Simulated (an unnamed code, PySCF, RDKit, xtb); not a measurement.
# Solving CHOSn, step by step

Given the formula CHOSn (odd number of electrons) and nothing else, which arrangement of the atoms is the most stable in the gas at 298.15 K, and what are its properties?

Plan: many cheap relaxations first (GFN2-xTB), then density-functional screening, relaxation at B3LYP-D3(BJ)/def2-SVP, vibrations and a final energy. The numbers are computed, not measured.

7 further runs of the same task are left out: 7 set aside as unsound or not needed.

## 1. Possible bonding patterns

All bonding patterns within simple valence rules are listed by program: one Lewis structure each, at most two rings and one unusual centre or charged pair. O–O, O–halogen and N–halogen bonds and N–N–N chains are not drawn. That gives 9 candidates.

| label | SMILES | spin |
| --- | --- | --- |
| c077 | [C]1=[SnH][O]1 | doublet |
| c158 | [CH]=[Sn]=[O] | doublet |
| c419 | O=[C]=[SnH] | doublet |
| c546 | [CH]1=[Sn][O]1 | doublet |
| c721 | [C]1=[Sn-][OH+]1 | doublet |
| c773 | [O][CH]=[Sn] | doublet |
| c853 | O[C]#[Sn] | doublet |
| c865 | [C]#[Sn][OH] | doublet |
| c880 | [C+]#[SnH-][O] | doublet |

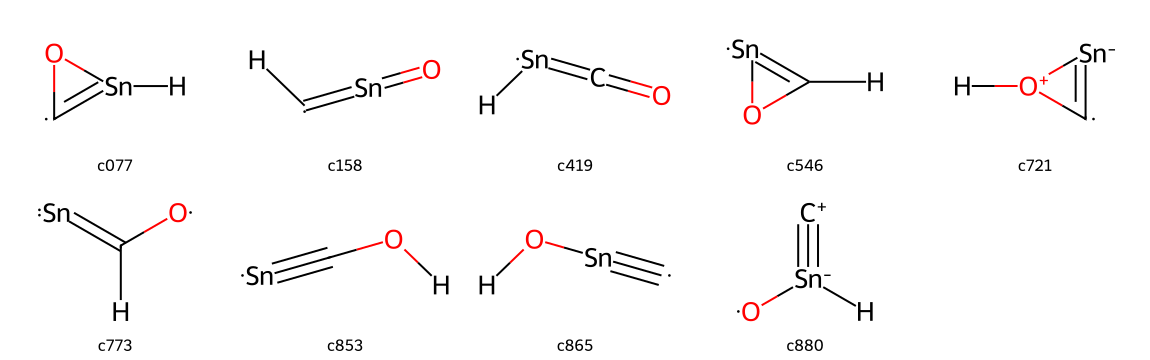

Structural formulas of the candidates.

Candidates are built by distance geometry, with a force field where one applies, in up to four conformers (letters a to d). 16 starts with atoms placed at random are added, to find patterns that the rules miss.

## 2. Cheap relaxation of all starts

All 34 starts are relaxed the same way. One of them, c513 (atoms placed at random), in full:

start.xyz reads:

```xyz
4
c513
C      0.666380     0.744710     0.702490
O      0.792430     0.697110    -0.903070
Sn     0.841190    -1.343560     0.076220
H      0.221510     1.782360    -0.254690
```

Command:

```
$ xtb start.xyz --gfn 2 --opt --uhf 1
```

Output, cut to the lines that bear on the results:

```text
* xtb version 6.7.1
[...]
          :  # basis functions                  19          :
[...]
          :  # electrons                        15          :
[...]
          :  Hamiltonian                  GFN2-xTB          :
[...]
          :  net charge                          0          :
          :  unpaired electrons                  1          :
[...]
   *** convergence criteria satisfied after 22 iterations ***
[...]
   *** GEOMETRY OPTIMIZATION CONVERGED AFTER 15 ITERATIONS ***
[...]
   *** convergence criteria satisfied after 3 iterations ***
[...]
         ::                     SUMMARY                     ::
         :::::::::::::::::::::::::::::::::::::::::::::::::::::
         :: total energy              -8.739880519686 Eh    ::
         :: gradient norm              0.000336368615 Eh/a0 ::
         :: HOMO-LUMO gap              1.229043760981 eV    ::
         ::.................................................::
         :: SCC energy                -8.783593971761 Eh    ::
         :: -> isotropic ES            0.020414460281 Eh    ::
         :: -> anisotropic ES          0.001147368958 Eh    ::
         :: -> anisotropic XC          0.000765650343 Eh    ::
         :: -> dispersion             -0.001851578565 Eh    ::
         :: repulsion energy           0.043713452075 Eh    ::
         :: add. restraining           0.000000000000 Eh    ::
         :: total charge               0.000000000000 e     ::
         :::::::::::::::::::::::::::::::::::::::::::::::::::::
[...]
         8        1.0000           -0.3070295              -8.3547 (HOMO)
         9                         -0.2618629              -7.1257 (LUMO)
[...]
     #   Z          covCN         q      C6AA      α(0)
     1   6 C        2.666     0.051    26.842     8.477
     2   8 O        1.466    -0.324    19.605     5.968
     3  50 Sn       1.499     0.217   467.308    46.653
     4   1 H        0.924     0.056     2.242     2.341
[...]
     #   Z sym  total        # sym  WBO       # sym  WBO       # sym  WBO
 ---------------------------------------------------------------------------
     1   6 C    3.771 --     2 O    1.525     3 Sn   1.318     4 H    0.928
     2   8 O    2.299 --     1 C    1.525     3 Sn   0.765
     3  50 Sn   2.142 --     1 C    1.318     2 O    0.765
     4   1 H    0.997 --     1 C    0.928
 ---------------------------------------------------------------------------
[...]
molecular dipole:
                 x           y           z       tot (Debye)
 q only:       -0.156      -0.609       0.849
   full:       -0.089      -1.009       0.892       3.429
molecular quadrupole (traceless):
[...]
          | TOTAL ENERGY               -8.739880519686 Eh   |
          | GRADIENT NORM               0.000336368615 Eh/α |
          | HOMO-LUMO GAP               1.229043760981 eV   |
           -------------------------------------------------
[...]
```

## 3. Distinct minima at GFN2-xTB

34 of the 34 relaxations converged; 28 ended on a minimum already found. 6 distinct structures remain:

| label | start | SMILES after | spin | energy (kcal/mol) | note |
| --- | --- | --- | --- | --- | --- |
| c077a | drawn and random | [O][C][SnH] ‡ | doublet | 0.0 | bonds changed |
| c294 | random and drawn | [CH]1[O][Sn]1 ‡ | doublet | 10.7 |  |
| c773a | drawn | [O][CH][Sn] ‡ | doublet | 14.0 |  |
| c648 | random and drawn | O[C]#[Sn] | doublet | 31.6 |  |
| c662 | random and drawn | [CH]=[Sn]=[O] | doublet | 71.7 |  |
| c865a | drawn | [C]#[Sn][OH] | doublet | 85.3 |  |

‡ marks the bonded skeleton alone, with all bonds drawn single: no Lewis structure was assigned that passes a check against the bond lengths.

GFN2-xTB has no spin polarisation, so it can't rank spin states and is rough for open shells.

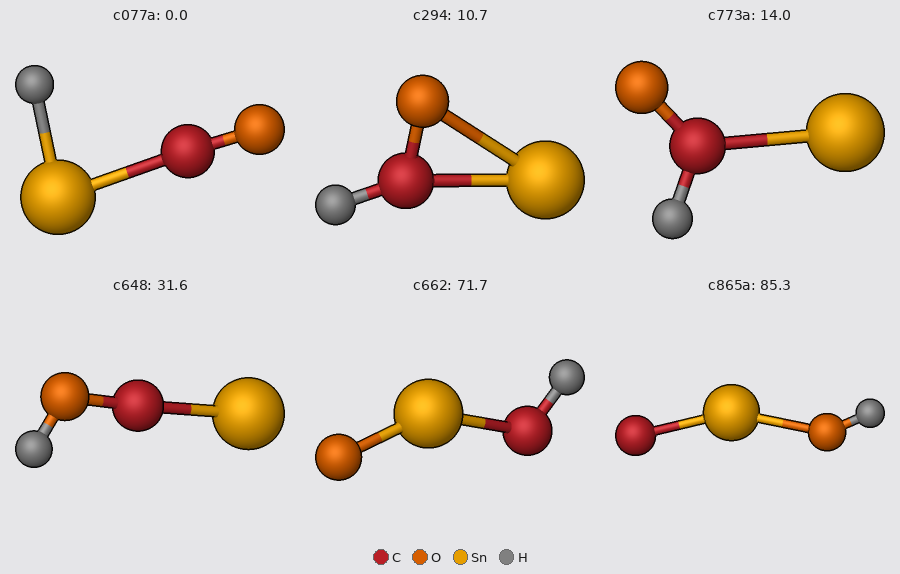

The 6 lowest minima that did not fall apart, with their GFN2-xTB energies in kcal/mol.

## 4. Screening with a density functional

A choice of the minima (the low ones first, few conformers of a pattern, up to a cap) and the lowest that fell apart get a single point at r2SCAN-D4/def2-SVP on the tight-binding geometry, and one at HF/STO-3G for comparison. The first, c077a:

input.yaml reads:

```yaml
basis:
  gaussian: {orbitals: def2-SVP}
crystal:
  periodic: [false, false, false]
  atoms:
    - {symbol: C, position_ang: [-2.457893, -0.971374, 3.146014]}
    - {symbol: O, position_ang: [-2.594873, -2.117868, 3.138574]}
    - {symbol: Sn, position_ang: [-2.217563, 1.141245, 3.260469]}
    - {symbol: H, position_ang: [-2.105799, 0.946054, 1.484512]}
magnetization: {spin_polarized: true, initial_magnetization: 1}
hamiltonian: {xc: r2scan, dispersion: d4}
scf: {lower_state_search: off}
output: {orbitals: {seedname: orbitals}}
```

Command:

```
$ dft run input.yaml --threads 1 --pin off --max-ram 2610MiB --events-out events.jsonl --progress --plain --runs-dir runs
```

Output, cut to the lines that bear on the results:

```text
Warning: RAYON_NUM_THREADS=1 ignored (pool sized by the plan → 1); use --threads N
Functional definition: r2SCAN
  name "r2SCAN"
[...]
650 factors; their error is unknown
[...]
mean field -8928.51880778 eV, -328.1170142184 hartree, gradient 2.0e-6 eV, S^2 0.754248; 0 other end points of the search recorded, 0 dependent functions left out
reference -8928.51881790 eV, -328.1170145906 hartree; 19, 18 occupied and 40, 41 virtual orbitals, 650 factors
Total energy: -8928.53494682 eV, -328.1176073173 hartree
Checks for a lower state left out: stability, starts, cluster_reference, orbital_swaps, neighbouring_geometries, increment
```

Wall time 1.2 s (1 thread of Intel Xeon 6975P-C (Granite Rapids), shared host).

Relative energies in kcal/mol, each column from its lowest structure that stays in one piece:

| label | SMILES | spin | GFN2-xTB | HF/STO-3G | r2SCAN-D4/def2-SVP |
| --- | --- | --- | --- | --- | --- |
| c077a | [O][C][SnH] ‡ | doublet | 0.0 | 0.0 | 0.0 |
| c294 | [CH]1[O][Sn]1 ‡ | doublet | 10.7 | 2.1 | 11.1 |
| c773a | [O][CH][Sn] ‡ | doublet | 14.0 | 3.8 | 15.3 |
| c648 | O[C]#[Sn] | doublet | 31.6 | 32.9 | 40.6 |

‡ marks the bonded skeleton alone, with all bonds drawn single: no Lewis structure was assigned that passes a check against the bond lengths.

## 5. Refinement at B3LYP-D3(BJ)/def2-SVP

3 candidates are relaxed at B3LYP-D3(BJ)/def2-SVP (chosen among the lowest in one piece). The first, c077a:

input.yaml reads:

```yaml
crystal:
  periodic: [false, false, false]
  atoms:
    - {symbol: C, position_ang: [-2.457893, -0.971374, 3.146014]}
    - {symbol: O, position_ang: [-2.594873, -2.117868, 3.138574]}
    - {symbol: Sn, position_ang: [-2.217563, 1.141245, 3.260469]}
    - {symbol: H, position_ang: [-2.105799, 0.946054, 1.484512]}
basis:
  gaussian:
    orbitals: def2-SVP
magnetization:
  spin_polarized: true
  initial_magnetization: 1
hamiltonian:
  xc: {name: B3LYP}
  dispersion: d3bj
relax:
  f_tol: 0.003
```

Command:

```
$ dft run input.yaml --threads 1 --pin off --max-ram 2610MiB --events-out events.jsonl --progress --plain --runs-dir runs
```

Output, cut to the lines that bear on the results:

```text
Warning: RAYON_NUM_THREADS=1 ignored (pool sized by the plan → 1); use --threads N
[...]
Functional definition: B3LYP
  name "B3LYP"
[...]
731 factors; integrals over basis functions are off by at most 3.7e-4 eV
[...]
mean field -8929.99316203 eV, -328.1711957378 hartree, gradient 2.2e-5 eV, S^2 0.751928; 0 other end points of the search recorded, 0 dependent functions left out
[...]
reference -8929.99334117 eV, -328.1712023212 hartree; 19, 18 occupied and 40, 41 virtual orbitals, 731 factors
relax step   1: F+E_penalty+E_count = -8930.13096631 eV  Δ(F+E_penalty+E_count) = +0.000e0 eV  max|allowed force component| = 1.953e0 eV/Å  Δτ_max = 0.0000 Å  (31 SCF iters, accepted)
[...]
relax step   6: F+E_penalty+E_count = -8930.21523099 eV  Δ(F+E_penalty+E_count) = -3.881e-6 eV  max|allowed force component| = 3.706e-3 eV/Å  Δτ_max = 0.0008 Å  (24 SCF iters, accepted)
[...]
relax step   7: F+E_penalty+E_count = -8930.21523572 eV  Δ(F+E_penalty+E_count) = -4.735e-6 eV  max|allowed force component| = 1.951e-3 eV/Å  Δτ_max = 0.0023 Å  (27 SCF iters, accepted)
731 factors; integrals over basis functions are off by at most 3.8e-4 eV
[...]
mean field -8930.08053529 eV, -328.1744066457 hartree, gradient 1.2e-5 eV, S^2 0.751848; 1 other end points of the search recorded, 0 dependent functions left out
[...]
reference -8930.08071573 eV, -328.1744132769 hartree; 19, 18 occupied and 40, 41 virtual orbitals, 731 factors
Total energy: -8930.21541617 eV, -328.1793634267 hartree
Atom 0 at    -2.466644    -1.041891     3.137537 Å, force     0.000217     0.001319    -0.000047 eV/Å
Atom 1 at    -2.603217    -2.175970     3.167142 Å, force    -0.000264    -0.001951    -0.000068 eV/Å
Atom 2 at    -2.207231     1.218873     3.249259 Å, force     0.000064     0.000826     0.000217 eV/Å
Atom 3 at    -2.099036     0.997045     1.475631 Å, force    -0.000017    -0.000193    -0.000103 eV/Å
Dipole moment:    -0.004718     0.021787     0.096279 e Å
```

Wall time 13 s (1 thread of Intel Xeon 6975P-C (Granite Rapids), shared host).

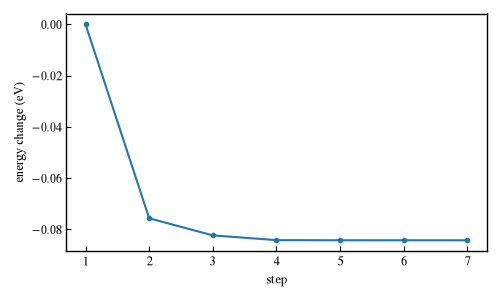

Energy along the run, all evaluated steps.

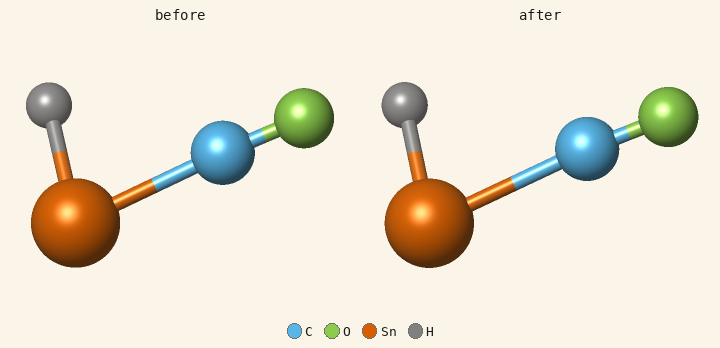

Before and after, at one scale.

After the run. Bond lengths: C1–O2 1.143 Å, C1–Sn3 2.278 Å, Sn3–H4 1.791 Å. Angles: O2–C1–Sn3 175.7°, C1–Sn3–H4 80.5°.

## 6. After refinement

| label | spin | r2SCAN-D4/def2-SVP (kcal/mol) | B3LYP-D3(BJ)/def2-SVP, relaxed (kcal/mol) | time | note |
| --- | --- | --- | --- | --- | --- |
| c077a | doublet | 0.0 | 0.0 | 13 s |  |
| c294 | doublet | 11.1 | 10.9 | 16 s | rearranged to [O][CH][Sn] ‡ |
| c773a | doublet | 15.3 | 10.9 | 23 s | same minimum as c294 |

‡ marks the bonded skeleton alone, with all bonds drawn single: no Lewis structure was assigned that passes a check against the bond lengths.

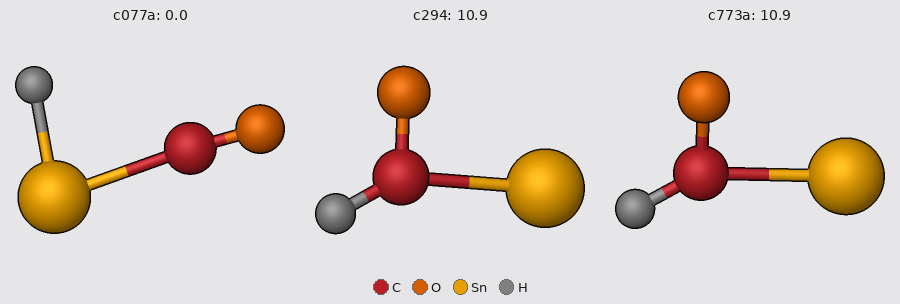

The relaxed structures, with energies at B3LYP-D3(BJ)/def2-SVP in kcal/mol.

## 7. Are they minima? Harmonic frequencies

The lowest few in one piece go on as finalists. Harmonic vibrations at B3LYP-D3(BJ)/def2-SVP test each finalist and give the zero-point energy and the thermal terms. The first, c077a:

input.yaml reads:

```yaml
crystal:
  periodic: [false, false, false]
  atoms:
    - {symbol: C, position_ang: [-2.466644, -1.041891, 3.137537]}
    - {symbol: O, position_ang: [-2.603217, -2.175970, 3.167142]}
    - {symbol: Sn, position_ang: [-2.207231, 1.218873, 3.249259]}
    - {symbol: H, position_ang: [-2.099036, 0.997045, 1.475631]}
basis:
  gaussian: {orbitals: def2-SVP}
magnetization: {spin_polarized: true, initial_magnetization: 1}
hamiltonian: {xc: {name: B3LYP}, dispersion: d3bj}
scf: {lower_state_search: "off"}
phonons: {}
```

Command:

```
$ dft run input.yaml --threads 1 --pin off --max-ram 2610MiB --events-out events.jsonl --progress --plain --runs-dir runs
```

Output, cut to the lines that bear on the results:

```text
Warning: RAYON_NUM_THREADS=1 ignored (pool sized by the plan → 1); use --threads N
[... 2 set-up lines as earlier in the session ...]
[...]
731 factors; integrals over basis functions are off by at most 3.8e-4 eV
[...]
mean field -8930.08053529 eV, -328.1744066458 hartree, gradient 1.9e-6 eV, S^2 0.751848; 0 other end points of the search recorded, 0 dependent functions left out
[...]
reference -8930.08071573 eV, -328.1744132771 hartree; 19, 18 occupied and 40, 41 virtual orbitals, 731 factors
[...]
731 factors; integrals over basis functions are off by at most 3.8e-4 eV
mean field -8930.08052423 eV, -328.1744062395 hartree, gradient 1.3e-6 eV, S^2 0.751848; 0 other end points of the search recorded, 0 dependent functions left out
[...]
reference -8930.08070467 eV, -328.1744128705 hartree; 19, 18 occupied and 40, 41 virtual orbitals, 731 factors
[...]
731 factors; integrals over basis functions are off by at most 3.8e-4 eV
[...]
731 factors; integrals over basis functions are off by at most 3.8e-4 eV
[...]
mean field -8930.08050673 eV, -328.1744055962 hartree, gradient 2.7e-6 eV, S^2 0.751850; 0 other end points of the search recorded, 0 dependent functions left out
[...]
reference -8930.08068722 eV, -328.1744122293 hartree; 19, 18 occupied and 40, 41 virtual orbitals, 731 factors
Total energy: -8930.21541617 eV, -328.1793634268 hartree
Atom 0 at    -2.466644    -1.041891     3.137537 Å, force     0.000214     0.001304    -0.000048 eV/Å
Atom 1 at    -2.603217    -2.175970     3.167142 Å, force    -0.000261    -0.001937    -0.000066 eV/Å
Atom 2 at    -2.207231     1.218873     3.249259 Å, force     0.000064     0.000826     0.000222 eV/Å
Atom 3 at    -2.099036     0.997045     1.475631 Å, force    -0.000017    -0.000194    -0.000107 eV/Å
Dipole moment:    -0.004718     0.021787     0.096279 e Å
Vibrations: 196.71 222.91 260.77 582.34 1673.07 2093.60 cm⁻¹, zero-point energy 0.311783 eV
Checks for a lower state left out: stability, starts, cluster_reference, orbital_swaps, neighbouring_geometries, increment
```

Wall time 26 s (1 thread of Intel Xeon 6975P-C (Granite Rapids), shared host).

## 8. Zero-point energy and free-energy terms

At 298.15 K and 1 atm, ideal gas, rigid rotor and harmonic oscillator:

| label | SMILES | spin | point group | lowest mode (cm⁻¹) | zero-point (kcal/mol) | G − E (kcal/mol) |
| --- | --- | --- | --- | --- | --- | --- |
| c077a | [O][C][SnH] ‡ | doublet | Cs | 197 | 7.2 | -10.8 |
| c294 | [O][CH][Sn] ‡ | doublet | Cs | 171 | 10.2 | -7.5 |

‡ marks the bonded skeleton alone, with all bonds drawn single: no Lewis structure was assigned that passes a check against the bond lengths.

## 9. Last filter: a higher level

Each finalist gets a single point at CCSD(T)/def2-TZVP.

c077a, CCSD(T)/def2-TZVP:

input.yaml reads:

```yaml
crystal:
  periodic: [false, false, false]
  atoms:
    - {symbol: C, position_ang: [-2.466644, -1.041891, 3.137537]}
    - {symbol: O, position_ang: [-2.603217, -2.175970, 3.167142]}
    - {symbol: Sn, position_ang: [-2.207231, 1.218873, 3.249259]}
    - {symbol: H, position_ang: [-2.099036, 0.997045, 1.475631]}
basis:
  gaussian:
    orbitals: def2-TZVP
magnetization:
  spin_polarized: true
  initial_magnetization: 1
correlation:
  method: ccsd_t
  frozen_orbitals: {H: 0, O: 1, C: 1, Sn: 4}
scf:
  omitted_lower_state_checks: [cluster_reference]
```

Command:

```
$ dft run input.yaml --threads 1 --pin off --max-ram 2610MiB --events-out events.jsonl --progress --plain --runs-dir runs
```

Output, cut to the lines that bear on the results:

```text
Warning: RAYON_NUM_THREADS=1 ignored (pool sized by the plan → 1); use --threads N
Functional definition: HF
  name "HF"
[...]
935 factors; integrals over basis functions are off by at most 1.2e-3 eV
[...]
mean field -8889.60746843 eV, -326.6870488725 hartree, gradient 5.3e-6 eV, S^2 0.770175; 2 other end points of the search recorded, 0 dependent functions left out
6 core orbitals not correlated: weight in the atoms' cores, before any rotation towards them, 1.000 or more for the frozen orbitals, at most 0.000 for the correlated occupied ones
reference -8889.60746843 eV, -326.6870488725 hartree; 13, 12 occupied and 99, 100 virtual orbitals, 935 factors
second order -18.07146036 eV of doubles, -0.00000000 eV of singles
cycle   1  -17.37801260 eV  change    6.9e-1 eV  update   1.3e-1
[...]
cycle  12  -18.08949296 eV  change   -5.5e-6 eV  update   1.9e-5
perturbative correction -0.75239760 eV, -0.0276501019 hartree
Total energy: -8908.44935900 eV, -327.3794755792 hartree
Checks for a lower state left out: cluster_reference
```

Run time: 37 s. Hardware: 1 thread of Intel Xeon 6975P-C (Granite Rapids), shared host; peak memory 1.4 GiB.

## 10. c294 at CCSD(T)/def2-TZVP

input.yaml reads:

```yaml
crystal:
  periodic: [false, false, false]
  atoms:
    - {symbol: C, position_ang: [0.796388, 0.564508, -0.314365]}
    - {symbol: O, position_ang: [0.501270, -0.512958, -0.832784]}
    - {symbol: Sn, position_ang: [1.629945, -0.393131, 1.471386]}
    - {symbol: H, position_ang: [0.572886, 1.523240, -0.849987]}
basis:
  gaussian: {orbitals: def2-TZVP}
magnetization: {spin_polarized: true, initial_magnetization: 1}
correlation: {method: ccsd_t, frozen_orbitals: {H: 0, O: 1, C: 1, Sn: 4}}
scf: {omitted_lower_state_checks: [cluster_reference]}
```

Command:

```
$ dft run input.yaml --threads 1 --pin off --max-ram 2610MiB --events-out events.jsonl --progress --plain --runs-dir runs
```

Output, cut to the lines that bear on the results:

```text
Warning: RAYON_NUM_THREADS=1 ignored (pool sized by the plan → 1); use --threads N
[... 2 set-up lines as earlier in the session ...]
[...]
936 factors; integrals over basis functions are off by at most 1.2e-3 eV
[...]
mean field -8888.95219694 eV, -326.6629680892 hartree, gradient 2.4e-6 eV, S^2 0.803182; 9 other end points of the search recorded, 0 dependent functions left out
6 core orbitals not correlated: weight in the atoms' cores, before any rotation towards them, 1.000 or more for the frozen orbitals, at most 0.000 for the correlated occupied ones
reference -8888.95219694 eV, -326.6629680892 hartree; 13, 12 occupied and 99, 100 virtual orbitals, 936 factors
second order -18.12558186 eV of doubles, -0.00000000 eV of singles
cycle   1  -17.50718833 eV  change    6.2e-1 eV  update   1.3e-1
[...]
cycle  14  -18.21805073 eV  change   -2.2e-5 eV  update   2.0e-5
perturbative correction -0.75776137 eV, -0.0278472166 hartree
Total energy: -8907.92800904 eV, -327.3603163216 hartree
Checks for a lower state left out: cluster_reference
```

Wall time 44 s (1 thread of Intel Xeon 6975P-C (Granite Rapids), shared host); peak memory 1.4 GiB.

## 11. Putting it together

Energies in kcal/mol from c077a; G adds the thermal terms to the CCSD(T)/def2-TZVP energy.

| label | SMILES | spin | B3LYP-D3(BJ)/def2-SVP | HF/def2-TZVP | MP2/def2-TZVP | CCSD(T)/def2-TZVP | G | share at equilibrium | T1 |
| --- | --- | --- | --- | --- | --- | --- | --- | --- | --- |
| c077a | [O][C][SnH] ‡ | doublet | 0.0 | 0.0 | 0.0 | 0.0 | 0.0 | 100.0 % | 0.021 |
| c294 | [O][CH][Sn] ‡ | doublet | 10.9 | 15.1 | 13.9 | 12.0 | 15.3 | < 0.1 % | 0.027 |

‡ marks the bonded skeleton alone, with all bonds drawn single: no Lewis structure was assigned that passes a check against the bond lengths.

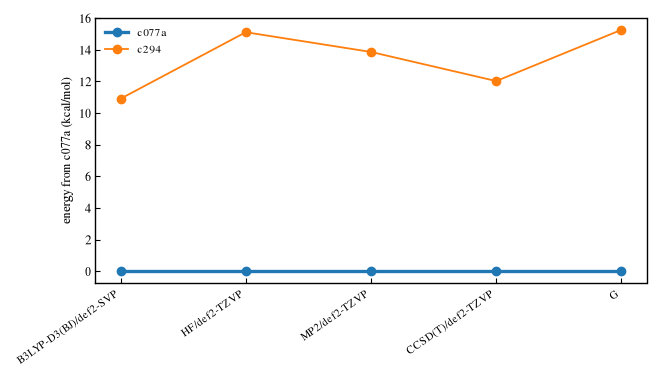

The finalists at each level, measured from c077a.

Lowest found: c077a, `[O][C][SnH]` ‡, a doublet of point group Cs. Bond lengths: C1–O2 1.143 Å, C1–Sn3 2.278 Å, Sn3–H4 1.791 Å. Angles: O2–C1–Sn3 175.7°, C1–Sn3–H4 80.5°.

```xyz
4

C    -2.4666   -1.0419    3.1375
O    -2.6032   -2.1760    3.1671
Sn   -2.2072    1.2189    3.2493
H    -2.0990    0.9970    1.4756
```

‡ marks the bonded skeleton alone, with all bonds drawn single: no Lewis structure was assigned that passes a check against the bond lengths.

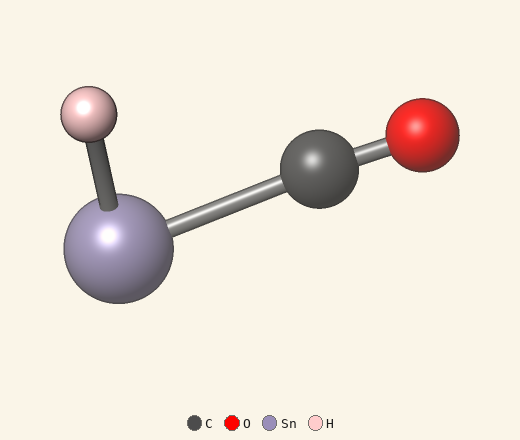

The lowest structure found, seen from a chosen angle (carbon dark grey, oxygen red, tin purple, hydrogen pink).

(Part 1 of 2 ends here.)
